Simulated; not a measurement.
# C28H12ClMnN4 (MnCl tetraethynylporphyrin) (quintet): what the fields show

The calculation's input:

```
crystal:
  periodic: [false, false, false]
  atoms:
    - {symbol: C, position_ang: [3.380439, 5.096806, -0.049405]}
    - {symbol: C, position_ang: [2.700007, 4.076365, -0.052800]}
    - {symbol: C, position_ang: [1.911034, 2.888036, -0.058407]}
    - {symbol: C, position_ang: [2.579951, 1.644557, -0.061038]}
    - {symbol: C, position_ang: [4.015163, 1.515497, -0.070742]}
    - {symbol: C, position_ang: [4.287882, 0.172048, -0.069507]}
    - {symbol: C, position_ang: [3.016542, -0.506398, -0.059366]}
    - {symbol: N, position_ang: [1.979569, 0.402907, -0.065568]}
    - {symbol: C, position_ang: [2.885393, -1.912299, -0.054751]}
    - {symbol: C, position_ang: [4.075091, -2.699120, -0.043601]}
    - {symbol: C, position_ang: [5.099303, -3.373819, -0.033900]}
    - {symbol: C, position_ang: [1.642417, -2.581966, -0.059885]}
    - {symbol: C, position_ang: [1.513428, -4.017215, -0.071317]}
    - {symbol: C, position_ang: [0.169812, -4.289934, -0.071972]}
    - {symbol: C, position_ang: [-0.508690, -3.018565, -0.060635]}
    - {symbol: N, position_ang: [0.400685, -1.981681, -0.064906]}
    - {symbol: C, position_ang: [-1.914510, -2.886570, -0.056095]}
    - {symbol: C, position_ang: [-2.702500, -4.075520, -0.047967]}
    - {symbol: C, position_ang: [-3.379894, -5.097997, -0.042279]}
    - {symbol: C, position_ang: [-2.583610, -1.643096, -0.058768]}
    - {symbol: C, position_ang: [-4.018878, -1.514033, -0.067537]}
    - {symbol: C, position_ang: [-4.291686, -0.170517, -0.067638]}
    - {symbol: C, position_ang: [-3.020436, 0.508035, -0.058826]}
    - {symbol: N, position_ang: [-1.983450, -0.401364, -0.064402]}
    - {symbol: C, position_ang: [-2.889048, 1.913893, -0.056309]}
    - {symbol: C, position_ang: [-4.077967, 2.701979, -0.050235]}
    - {symbol: C, position_ang: [-5.099544, 3.380726, -0.046889]}
    - {symbol: C, position_ang: [-1.645804, 2.583314, -0.060545]}
    - {symbol: C, position_ang: [-1.516729, 4.018581, -0.071834]}
    - {symbol: C, position_ang: [-0.173126, 4.291324, -0.072401]}
    - {symbol: C, position_ang: [0.505291, 3.019984, -0.061606]}
    - {symbol: N, position_ang: [-0.404181, 1.983039, -0.065597]}
    - {symbol: H, position_ang: [3.980678, 5.995847, -0.042491]}
    - {symbol: H, position_ang: [4.711508, 2.360096, -0.078841]}
    - {symbol: H, position_ang: [5.258553, -0.333991, -0.076764]}
    - {symbol: H, position_ang: [6.002322, -3.968002, -0.022014]}
    - {symbol: H, position_ang: [2.357595, -4.714088, -0.079844]}
    - {symbol: H, position_ang: [-0.335823, -5.260775, -0.080736]}
    - {symbol: H, position_ang: [-3.977018, -5.999143, -0.034417]}
    - {symbol: H, position_ang: [-4.715525, -2.358370, -0.074532]}
    - {symbol: H, position_ang: [-5.262533, 0.335158, -0.074655]}
    - {symbol: H, position_ang: [-5.999877, 3.979045, -0.040149]}
    - {symbol: H, position_ang: [-2.361098, 4.715172, -0.080024]}
    - {symbol: H, position_ang: [0.332305, 5.262270, -0.081253]}
    - {symbol: Mn, position_ang: [-0.001842, 0.000826, 0.220010]}
    - {symbol: Cl, position_ang: [-0.001498, 0.001259, 2.493037]}
basis:
  gaussian: {orbitals: def2-TZVP, fitting: {mean_field: def2-universal-jkfit}, initial_orbitals: start.molden}
magnetization: {spin_polarized: true, initial_magnetization: 4}
hamiltonian: {xc: pbe0, dispersion: d4}
scf: {omitted_lower_state_checks: [starts]}
output: {forces: true, orbitals: {seedname: orbitals}}
```

Launched as:

```sh
dft run in.yaml --threads 4 --pin off --events-out ev --progress --plain --max-ram 66560MiB --backend cuda --devices 0, --max-vram 37GiB
```

Geometry: PBE-D4/def2-SVP; ⟨S²⟩ = 6.05, above the pure value of 6.00; not at a stationary point (largest force 1.9 eV/Å).

The calculation used UKS PBE0-D4/def2-TZVP.

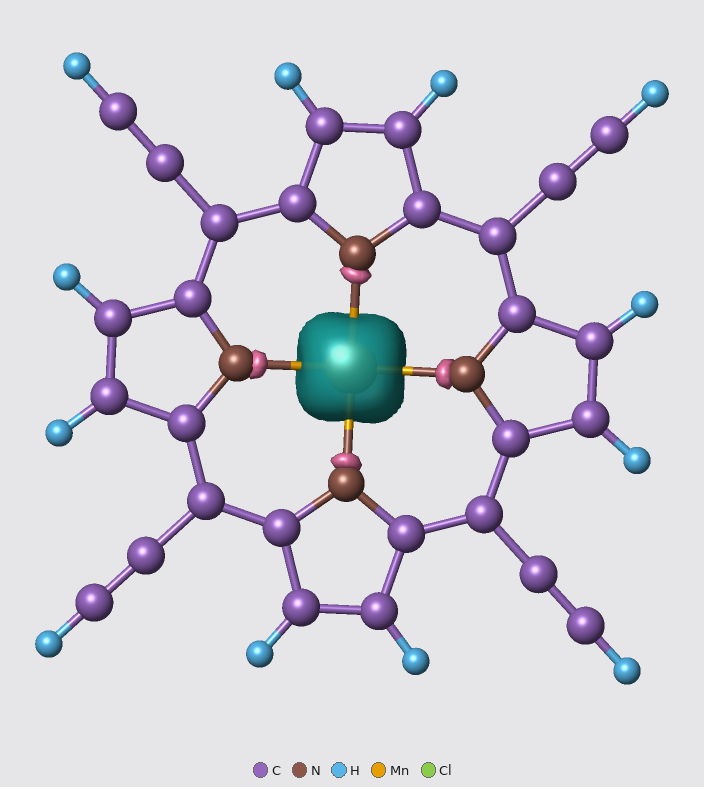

Figure 1. Isosurfaces of the spin density at +0.08 (teal) and −0.08 e/Å³ (pink), seen across its widest extent.

Describe the spin distribution.

Answer. The unpaired spin (4 electrons) lies mostly on Mn45 (about 3.7) and Cl46 (about 0.2), in electrons by Hirshfeld's partition.

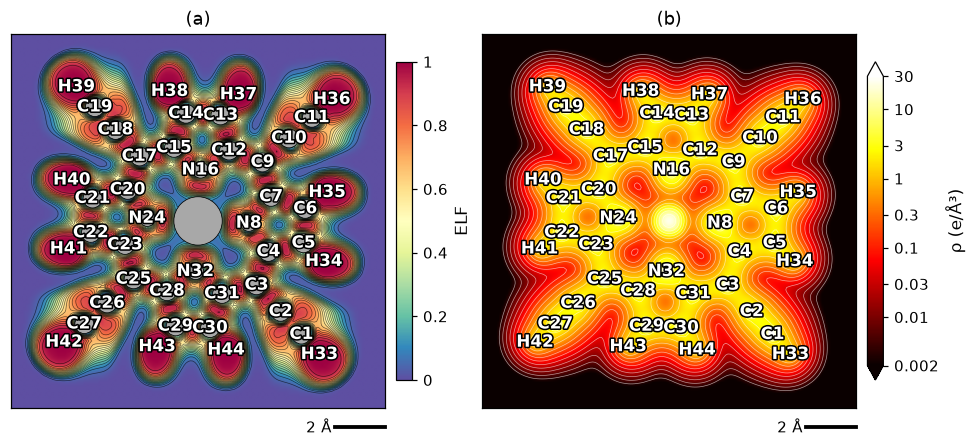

Figure 2. (a) ELF; (b) electron density on the plane of atoms C14, C15 and C17. Grey discs cover the atomic cores in the ELF map.

Describe what can be read from this map.

Answer. The plane passes through C, N and H nuclei. C–C (1.23 Å): the density is about 2.7 e/Å³ at the midpoint; the ELF peaks at about 0.85 between the atoms (a short, multiple covalent bond). C–N (1.38 Å): ρ is about 2.3 e/Å³ halfway; the ELF peaks at about 0.90 between the atoms: a covalent bond. C–H (1.08 Å): ρ at the midpoint is about 2.1 e/Å³; the ELF climbs to about 1 towards the hydrogen, as it does in any bond to H; an ordinary covalent bond to hydrogen. C–C (1.37 Å): ρ at the midpoint is about 2.2 e/Å³; the ELF peaks at about 0.95 between the atoms (localised, covalent bonding). C–C (1.41 Å): ρ at the midpoint is about 2.1 e/Å³; the ELF peaks at about 0.95 between the atoms: a covalent bond.

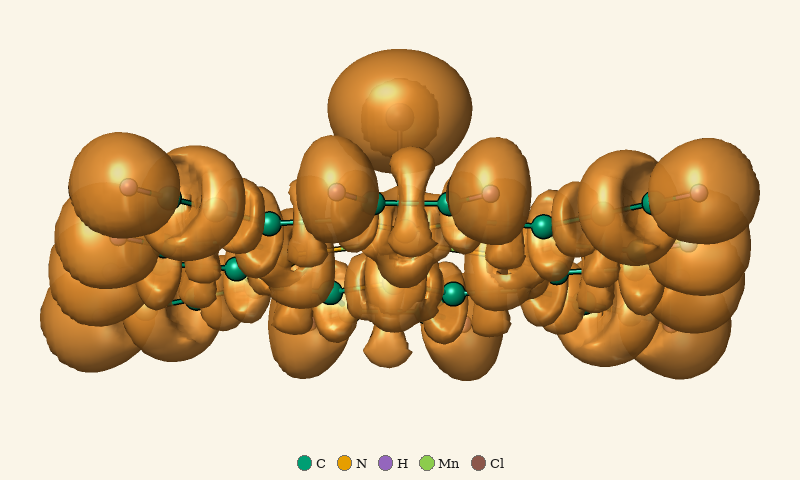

Figure 3. Isosurface of the electron localisation function at 0.75 (orange), seen from one side. Only the valence region is drawn (cores and ρ < 0.01 e/Å³ removed).

Describe the localisation domains.

Answer. The ELF exceeds this value in 28 regions between bonded C–C atoms (shared pairs), twelve regions around hydrogen nuclei, four regions on N in which the atom's valence shell and bonds are merged and one region wrapped around Cl (its valence shell).

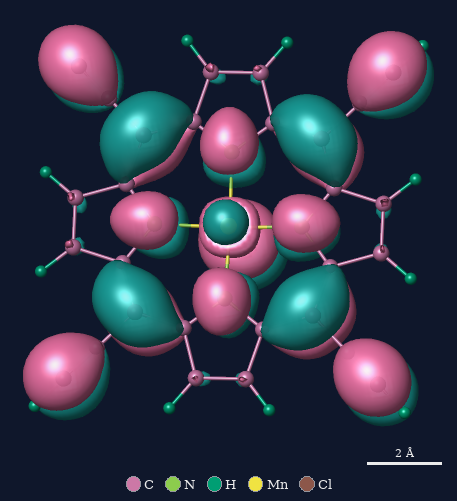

Figure 4. The HOMO (α) at ±0.04 Å⁻³ᐟ² (teal and pink are the two phases), seen at a tilt.

Describe this orbital and give its energy.

Answer. No atom holds more than about 10 % of it (Hirshfeld); by element the shares are C 65 %, N 15 %, Cl 10 % and Mn 5 %. Its energy is −5.77 eV.

Time and hardware: the PBE0-D4/def2-TZVP single point behind this (46 atoms in its input) took 33 s on one NVIDIA H100 GPU, with 4 threads of AMD EPYC 7R13. The host and GPU were shared, and the program was a development build.
